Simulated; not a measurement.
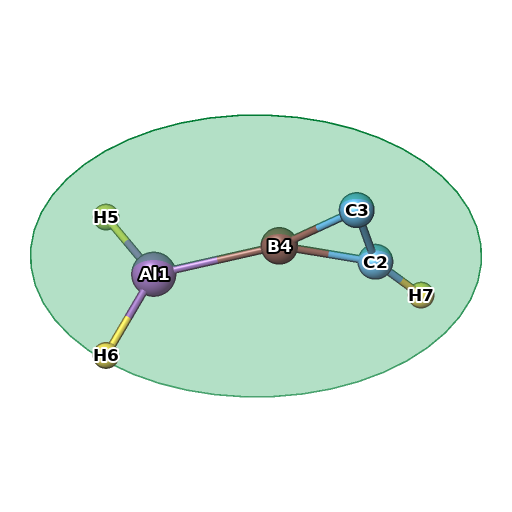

A disc through the centre of mass is drawn in. Atoms fade into the background with distance from the viewer. State: neutral, doublet. Computed geometry: PBE-D4/def2-SVP optimisation. No frequency run is at hand to confirm it as a minimum.

Question: Is the plane of the disc a mirror plane of the structure?

Answer: Yes. The reflection leaves Al1, C2, C3, B4, H7 in place and moves H5 ↔ H6. The point group is Cs.

Cost: the run behind this (7 atoms in its input) took 12 s of wall time on 2 threads of Arm Neoverse V1. The host was shared, and the program was a development build.
